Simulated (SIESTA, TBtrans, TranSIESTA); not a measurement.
# Transport through 7 atomic layers of Si(001), Si-terminated, between Al(100) leads (relaxed at zero bias, lead layers held), part 3 of 4

Aim: how much does the transmission of 7 atomic layers of Si(001), Si-terminated, between Al(100) leads (relaxed at zero bias, lead layers held) hang on the level of theory, and what does each level cost? The current runs along the third cell vector; the first and last atoms are layers of the leads.

SIESTA 5.4.2, TranSIESTA 5.4.2 and TBtrans 5.4.2; PBE, numerical atomic orbitals (DZP), PseudoDojo norm-conserving files converted to PSML; other levels are named step by step (the session's first sound run).

So far, transmission at the Fermi level: step 5 (transmission at zero bias) 0.281. Also open channels of the lead: step 5 3.17.

## 7. T(E) at 0 V, case periodic cell

This step: PBE, numerical atomic orbitals (DZP), PseudoDojo norm-conserving files converted to PSML; Hamiltonian of the periodic cell between leads' self-energies (TBtrans 5.4.2).

Contents of TBT.fdf:

```
TS.Voltage 0 eV
TBT.HS DEV.TSHS
%block TBT.k
  12 0 0 0.0
  0 12 0 0.0
  0 0 1 0.0
%endblock TBT.k
%block TBT.Contour.line
  from -0.62 eV to 0.62 eV
  delta 0.04 eV
  method mid-rule
%endblock TBT.Contour.line
TBT.T.Bulk true
TBT.DOS.Gf true
TBT.T.Eig 0
TBT.Elecs.Eta 0.0001 eV
%include DEV.fdf
```

Run with:

```sh
$ OMP_NUM_THREADS=1 mpirun -n 4 tbtrans TBT.fdf > periodic.tbt0.out
```

Log:

```text
[set-up: chosen lines alone; mixer, timer, moment and ruler lines and repeats of a warning are left out throughout]
                           *  WELCOME TO TBtrans  *
reinit: Reading from file TBT.fdf
reinit: System Label: DEV
tbt: Number of transport k-points = 74
tbt: Electronic temperature (reference)             =  300.0000 K
tbt: No applied bias
tbt:           >> Electrodes <<
tbt: >> Left
tbt:   Chemical shift                               =    0.000000 eV
tbt:   Electronic temperature                       =  300.000000 K
[...]
tbt:   Electronic temperature                       =  300.000000 K
tbt:   Electrode self-energy imaginary Eta          =  0.1000E-03 eV
ts:              >> TBtrans contour <<
 Left principal cell is perfect!
 Right principal cell is perfect!
Region (17): [A]-device
  [ 9 -- 25 ]
  [ 1 -- 8 ]
  [ 9 -- 15 ]
  [ 26 -- 33 ]
  [ 19 -- 25 ]
Region (3): [TRI] device region
tbt: [memory] sum of electrode and sparse: 23.190 MB
tbt: Estimated file size of DEV.TBT.nc: 3.789 MB
[...]
Currents (ensure entire Fermi function window):
Left -> Right, V [V] / I [A]:  0.00000     V /  0.00000     A
Left -> Right, V [V] / P [W]:  0.00000     V /  0.00000     W
```

Elapsed: 73 s, on 4 MPI ranks of Arm Neoverse V2, shared host; peak memory 0.26 GiB.

One spin. The transmission by energy, zero at the Fermi level:

| energy (eV) | transmission |
| --- | --- |
| -0.600 | 0.278 |
| -0.520 | 0.245 |
| -0.440 | 0.234 |
| -0.400 | 0.230 |
| -0.320 | 0.250 |
| -0.240 | 0.276 |
| -0.160 | 0.276 |
| -0.120 | 0.282 |
| -0.040 | 0.284 |
| 0.000 | 0.280 |
| 0.040 | 0.308 |
| 0.120 | 0.286 |
| 0.160 | 0.298 |
| 0.240 | 0.349 |
| 0.320 | 0.417 |
| 0.400 | 0.394 |
| 0.440 | 0.411 |
| 0.520 | 0.450 |
| 0.600 | 0.453 |

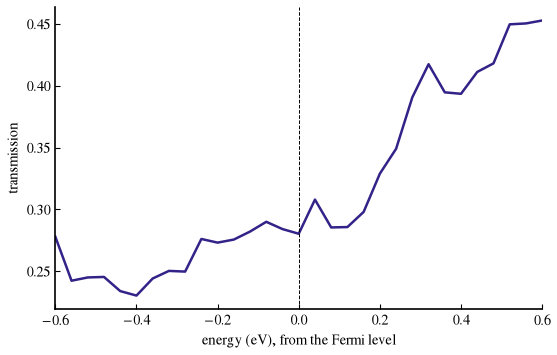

Transmission against energy.

The conductance is 0.289 G0, 0.81 % over that of the case PBE, DZP. Per area that is a resistance of 0.00730 Ω µm², or 6.64 fΩ m² once the contact resistance of the lead's 3.234 channels (thermal mean) is taken off.

## 8. Self-consistent junction, 0 V, case basis SZP, periodic cell

This step: PBE, numerical atomic orbitals (SZP), PseudoDojo norm-conserving files converted to PSML; periodic run of the junction (SIESTA 5.4.2).

Changed here: basis SZP, periodic cell. A smaller basis is cheaper as a rule and a larger one more complete; the conductance shows what that is worth. The electrode was run again at this level first.

Contents of DEV.fdf:

```
SystemLabel DEV
NumberOfAtoms 33
NumberOfSpecies 2
%block ChemicalSpeciesLabel
  1 13 Al
  2 14 Si
%endblock ChemicalSpeciesLabel
LatticeConstant 1.0 Ang
%block LatticeVectors
  4.040000 0.000000 0.000000
  0.000000 4.040000 0.000000
  0.000000 0.000000 34.708367
%endblock LatticeVectors
AtomicCoordinatesFormat Ang
%block AtomicCoordinatesAndAtomicSpecies
  0.000000 0.000000 1.010000 1
  2.020000 2.020000 1.010000 1
  2.020000 0.000000 3.030000 1
  0.000000 2.020000 3.030000 1
  0.000000 0.000000 5.050000 1
  2.020000 2.020000 5.050000 1
  2.020000 0.000000 7.070000 1
  0.000000 2.020000 7.070000 1
  0.000000 0.000000 8.941647 1
  2.020000 2.020000 9.031319 1
  2.020000 0.000000 10.886486 1
  -0.000000 2.020000 10.996257 1
  0.000000 0.000000 12.569575 2
  2.020000 -0.000000 13.831498 2
  2.020000 2.020000 15.084731 2
  0.000000 2.020000 16.345597 2
  0.000000 -0.000000 17.606912 2
  2.020000 0.000000 18.861696 2
  2.020000 2.020000 20.126554 2
  2.020000 0.000000 21.810282 1
  -0.000000 2.020000 21.700778 1
  0.000000 -0.000000 23.675303 1
  2.020000 2.020000 23.771045 1
  2.020000 0.000000 25.659926 1
  0.000000 2.020000 25.683565 1
  0.000000 0.000000 27.638367 1
  2.020000 2.020000 27.638367 1
  2.020000 0.000000 29.658367 1
  0.000000 2.020000 29.658367 1
  0.000000 0.000000 31.678367 1
  2.020000 2.020000 31.678367 1
  2.020000 0.000000 33.698367 1
  0.000000 2.020000 33.698367 1
%endblock AtomicCoordinatesAndAtomicSpecies
XC.Functional GGA
XC.Authors PBE
PAO.BasisSize SZP
PAO.EnergyShift 0.01 Ry
PAO.SplitNorm 0.15
Mesh.Cutoff 250 Ry
ElectronicTemperature 300 K
Spin non-polarized
MaxSCFIterations 200
SCF.MustConverge true
SCF.DM.Tolerance 0.0001
SCF.H.Tolerance 0.001 eV
SCF.Mixer.Method Pulay
SCF.Mixer.Weight 0.05
SCF.Mixer.History 10
WriteMullikenPop 1
%block kgrid.MonkhorstPack
  6 0 0 0.0
  0 6 0 0.0
  0 0 2 0.0
%endblock kgrid.MonkhorstPack
%block TS.Elecs
  Left
  Right
%endblock TS.Elecs
%block TS.Elec.Left
  HS ELEC.TSHS
  DM-init bulk
  chemical-potential Left
  semi-inf-direction -A3
  electrode-position 1
  bulk true
  Eta 0.0001 eV
  Out-of-core true
  tbt.Out-of-core false
%endblock TS.Elec.Left
%block TS.Elec.Right
  HS ELEC.TSHS
  DM-init bulk
  chemical-potential Right
  semi-inf-direction +A3
  electrode-position end -1
  bulk true
  Eta 0.0001 eV
  Out-of-core true
  tbt.Out-of-core false
%endblock TS.Elec.Right
%block TS.ChemPots
  Left
  Right
%endblock TS.ChemPots
%block TS.ChemPot.Left
  mu V/2
  contour.eq
    begin
      C-Left
      T-Left
    end
%endblock TS.ChemPot.Left
%block TS.Contour.C-Left
  part circle
  from -30.0 eV + V/2 to -10 kT + V/2
  points 25
  method g-legendre
%endblock TS.Contour.C-Left
%block TS.Contour.T-Left
  part tail
  from prev to inf
  points 10
  method g-fermi
%endblock TS.Contour.T-Left
%block TS.ChemPot.Right
  mu -V/2
  contour.eq
    begin
      C-Right
      T-Right
    end
%endblock TS.ChemPot.Right
%block TS.Contour.C-Right
  part circle
  from -30.0 eV - V/2 to -10 kT - V/2
  points 25
  method g-legendre
%endblock TS.Contour.C-Right
%block TS.Contour.T-Right
  part tail
  from prev to inf
  points 10
  method g-fermi
%endblock TS.Contour.T-Right
TS.Elecs.Neglect.Principal true
TS.Contours.Eq.Pole 2.5 eV
%block TS.Contours.nEq
  neq
%endblock TS.Contours.nEq
%block TS.Contour.nEq.neq
  part line
  from -|V|/2 - 5 kT to |V|/2 + 5 kT
  delta 0.02 eV
  method mid-rule
%endblock TS.Contour.nEq.neq
Diag.ParallelOverK true
SaveElectrostaticPotential true
DM.UseSaveDM true
SolutionMethod diagon
TS.HS.Save true
```

Run with:

```sh
$ OMP_NUM_THREADS=1 mpirun -n 4 siesta DEV.fdf > szp.scf0.out
```

Log:

```text
[...]
initatomlists: Number of atoms, orbitals, and projectors:     33   297   594
siesta: k-grid: Number of k-points = 46
Attempting to read DM from file... Failed...
InitMesh: MESH = 40 x 40 x 360 = 576000
[...]
iscf     Eharris(eV)        E_KS(eV)     FreeEng(eV)     dDmax    Ef(eV) dHmax(eV)
[...]
scf:   17    -2430.948258    -2430.948251    -2430.972219  0.000072 -4.581295  0.001423
   scf:   18    -2430.948254    -2430.948253    -2430.972220  0.000056 -4.581247  0.001250
   scf:   19    -2430.948262    -2430.948258    -2430.972222  0.000109 -4.581256  0.000429
   scf:   20    -2430.948260    -2430.948259    -2430.972222  0.000020 -4.581262  0.000306
[...]
SCF Convergence by DM+H criterion
max |DM_out - DM_in|         :     0.0000199990
max |H_out - H_in|      (eV) :     0.0003064697
SCF cycle converged after 20 iterations
siesta:         Total =   -2430.948259
siesta:         Fermi =      -4.581262
Job completed
```

Wall time 78 s (4 MPI ranks); peak memory 1.4 GiB.

Counted from each run's Fermi level, the end layer's on-site energies lie 0.032 eV from those of the bulk electrode, a small step on average. The largest force on an atom between the electrode layers is 0.30 eV/Å.

## 9. Transmission at zero bias, case basis SZP, periodic cell

This step: PBE, numerical atomic orbitals (SZP), PseudoDojo norm-conserving files converted to PSML; Hamiltonian of the periodic cell between leads' self-energies (TBtrans 5.4.2).

TBT.fdf is that of step 7.

Run with:

```sh
$ OMP_NUM_THREADS=1 mpirun -n 4 tbtrans TBT.fdf > szp.tbt0.out
```

Log:

```text
[set-up: chosen lines alone; mixer, timer, moment and ruler lines and repeats of a warning are left out throughout]
                           *  WELCOME TO TBtrans  *
reinit: Reading from file TBT.fdf
reinit: System Label: DEV
tbt: Number of transport k-points = 74
tbt: Electronic temperature (reference)             =  300.0000 K
tbt: No applied bias
tbt:           >> Electrodes <<
tbt: >> Left
tbt:   Chemical shift                               =    0.000000 eV
tbt:   Electronic temperature                       =  300.000000 K
[...]
tbt:   Electronic temperature                       =  300.000000 K
tbt:   Electrode self-energy imaginary Eta          =  0.1000E-03 eV
ts:              >> TBtrans contour <<
 Left principal cell is perfect!
 Right principal cell is perfect!
Region (17): [A]-device
  [ 9 -- 25 ]
  [ 1 -- 8 ]
  [ 9 -- 15 ]
  [ 26 -- 33 ]
  [ 19 -- 25 ]
Region (3): [TRI] device region
tbt: [memory] sum of electrode and sparse: 13.899 MB
tbt: Estimated file size of DEV.TBT.nc: 2.633 MB
[...]
Currents (ensure entire Fermi function window):
Left -> Right, V [V] / I [A]:  0.00000     V /  0.00000     A
Left -> Right, V [V] / P [W]:  0.00000     V /  0.00000     W
```

The job ended after 27 s (4 MPI ranks; peak memory 0.26 GiB).

One spin. Transmission against energy, zero at the Fermi level:

| energy (eV) | transmission |
| --- | --- |
| -0.600 | 0.249 |
| -0.520 | 0.209 |
| -0.440 | 0.206 |
| -0.400 | 0.195 |
| -0.320 | 0.220 |
| -0.240 | 0.225 |
| -0.160 | 0.238 |
| -0.120 | 0.240 |
| -0.040 | 0.253 |
| 0.000 | 0.247 |
| 0.040 | 0.273 |
| 0.120 | 0.253 |
| 0.160 | 0.269 |
| 0.240 | 0.300 |
| 0.320 | 0.359 |
| 0.400 | 0.347 |
| 0.440 | 0.369 |
| 0.520 | 0.405 |
| 0.600 | 0.406 |

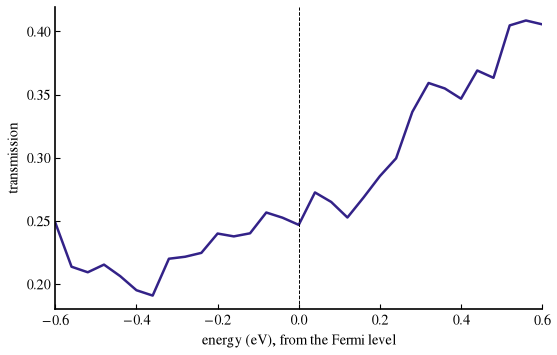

Transmission against energy.

The conductance is 0.256 G0, 11 % under that of the case PBE, DZP. Per area that is a resistance of 0.00823 Ω µm², or 7.57 fΩ m² once the contact resistance of the lead's 3.210 channels (thermal mean) is taken off.

## 10. The junction at zero bias, case functional LDA, periodic cell

This step: LDA, numerical atomic orbitals (DZP), PseudoDojo norm-conserving files converted to PSML; periodic run of the junction (SIESTA 5.4.2).

Changed here: functional LDA, periodic cell. The functional moves the levels of the channel against the Fermi level. The electrode was run again at this level first.

DEV.fdf: that of step 8 with these lines changed.

```diff
@@ -49,5 +49,5 @@
 %endblock AtomicCoordinatesAndAtomicSpecies
-XC.Functional GGA
-XC.Authors PBE
-PAO.BasisSize SZP
+XC.Functional LDA
+XC.Authors PW92
+PAO.BasisSize DZP
 PAO.EnergyShift 0.01 Ry
```

Run with:

```sh
$ OMP_NUM_THREADS=1 mpirun -n 4 siesta DEV.fdf > lda.scf0.out
```

Log:

```text
[...]
initatomlists: Number of atoms, orbitals, and projectors:     33   429   594
siesta: k-grid: Number of k-points = 46
Attempting to read DM from file... Failed...
InitMesh: MESH = 40 x 40 x 360 = 576000
[...]
iscf     Eharris(eV)        E_KS(eV)     FreeEng(eV)     dDmax    Ef(eV) dHmax(eV)
[...]
scf:   17    -2479.057756    -2479.057723    -2479.079646  0.000388 -4.762422  0.004385
   scf:   18    -2479.057765    -2479.057744    -2479.079661  0.000429 -4.762771  0.002457
   scf:   19    -2479.057753    -2479.057749    -2479.079663  0.000080 -4.762852  0.001457
   scf:   20    -2479.057756    -2479.057752    -2479.079664  0.000085 -4.762943  0.000868
[...]
SCF Convergence by DM+H criterion
max |DM_out - DM_in|         :     0.0000851544
max |H_out - H_in|      (eV) :     0.0008679762
SCF cycle converged after 20 iterations
siesta:         Total =   -2479.057752
siesta:         Fermi =      -4.762943
Job completed
```

Run time: 2.3 min. Hardware: 4 MPI ranks; peak memory 1.7 GiB.

Counted from each run's Fermi level, the end layer's on-site energies lie 0.039 eV from those of the bulk electrode, a small step on average.

## 11. T(E) at 0 V, case functional LDA, periodic cell

This step: LDA, numerical atomic orbitals (DZP), PseudoDojo norm-conserving files converted to PSML; Hamiltonian of the periodic cell between leads' self-energies (TBtrans 5.4.2).

TBT.fdf is that of step 9.

Run with:

```sh
$ OMP_NUM_THREADS=1 mpirun -n 4 tbtrans TBT.fdf > lda.tbt0.out
```

Log:

```text
[set-up: chosen lines alone; mixer, timer, moment and ruler lines and repeats of a warning are left out throughout]
                           *  WELCOME TO TBtrans  *
reinit: Reading from file TBT.fdf
reinit: System Label: DEV
tbt: Number of transport k-points = 74
tbt: Electronic temperature (reference)             =  300.0000 K
tbt: No applied bias
tbt:           >> Electrodes <<
tbt: >> Left
tbt:   Chemical shift                               =    0.000000 eV
tbt:   Electronic temperature                       =  300.000000 K
[...]
tbt:   Electronic temperature                       =  300.000000 K
tbt:   Electrode self-energy imaginary Eta          =  0.1000E-03 eV
ts:              >> TBtrans contour <<
 Left principal cell is perfect!
 Right principal cell is perfect!
Region (17): [A]-device
  [ 9 -- 25 ]
  [ 1 -- 8 ]
  [ 9 -- 15 ]
  [ 26 -- 33 ]
  [ 19 -- 25 ]
Region (3): [TRI] device region
tbt: [memory] sum of electrode and sparse: 23.190 MB
tbt: Estimated file size of DEV.TBT.nc: 3.789 MB
[...]
Currents (ensure entire Fermi function window):
Left -> Right, V [V] / I [A]:  0.00000     V /  0.00000     A
Left -> Right, V [V] / P [W]:  0.00000     V /  0.00000     W
```

It took 72 s on 4 MPI ranks; peak memory 0.28 GiB.

One spin. Table of transmission by energy, zero at the Fermi level:

| energy (eV) | transmission |
| --- | --- |
| -0.600 | 0.297 |
| -0.480 | 0.262 |
| -0.320 | 0.266 |
| -0.200 | 0.292 |
| -0.080 | 0.314 |
| 0.000 | 0.300 |
| 0.080 | 0.307 |
| 0.200 | 0.358 |
| 0.280 | 0.443 |
| 0.320 | 0.421 |
| 0.480 | 0.500 |
| 0.600 | 0.483 |

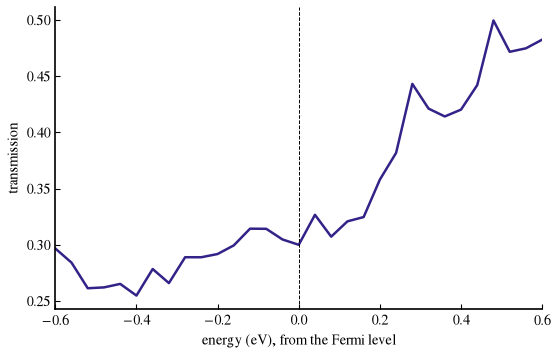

Transmission, plotted against energy.

The conductance is 0.309 G0, 8.0 % over that of the case PBE, DZP. Per area that is a resistance of 0.00681 Ω µm², or 6.17 fΩ m² once the contact resistance of the lead's 3.304 channels (thermal mean) is taken off.

## 12. The junction at zero bias

This step: PBE, numerical atomic orbitals (DZP), PseudoDojo norm-conserving files converted to PSML; periodic run of the junction (SIESTA 5.4.2).

 The transverse mesh named in this case acts in the transmission step alone.

DEV.fdf: that of step 10 with these lines changed.

```diff
@@ -49,4 +49,4 @@
 %endblock AtomicCoordinatesAndAtomicSpecies
-XC.Functional LDA
-XC.Authors PW92
+XC.Functional GGA
+XC.Authors PBE
 PAO.BasisSize DZP
```

Run with:

```sh
$ OMP_NUM_THREADS=1 mpirun -n 4 siesta DEV.fdf > dense.scf0.out
```

Log:

```text
[...]
initatomlists: Number of atoms, orbitals, and projectors:     33   429   594
siesta: k-grid: Number of k-points = 46
Attempting to read DM from file... Failed...
InitMesh: MESH = 40 x 40 x 360 = 576000
[...]
iscf     Eharris(eV)        E_KS(eV)     FreeEng(eV)     dDmax    Ef(eV) dHmax(eV)
[...]
scf:   16    -2440.937243    -2440.937207    -2440.960774  0.000350 -4.565647  0.004146
   scf:   17    -2440.937292    -2440.937250    -2440.960802  0.000555 -4.565992  0.002930
   scf:   18    -2440.937272    -2440.937261    -2440.960807  0.000210 -4.566127  0.001524
   scf:   19    -2440.937271    -2440.937266    -2440.960808  0.000077 -4.566190  0.000861
[...]
SCF Convergence by DM+H criterion
max |DM_out - DM_in|         :     0.0000773194
max |H_out - H_in|      (eV) :     0.0008612080
SCF cycle converged after 19 iterations
siesta:         Total =   -2440.937266
siesta:         Fermi =      -4.566190
Job completed
```

The job ended after 2.2 min (4 MPI ranks; peak memory 1.7 GiB).

Counted from each run's Fermi level, the end layer's on-site energies lie 0.029 eV from those of the bulk electrode, a small step on average.

(Continued in part 4 of 4.)

[Logs are printed without paths, hosts, clocks, repeated set-up lines and the standing remarks that a program may print on its own settings, such as how far it seeks lower states.]

[Hosts, paths, dates, database ids (printed as entryN), source tags and the programs' standing remarks are cut or masked in the printed files.]

[The hand estimate by Mott's formula is printed only where it lies within 25 % of the full integral.]
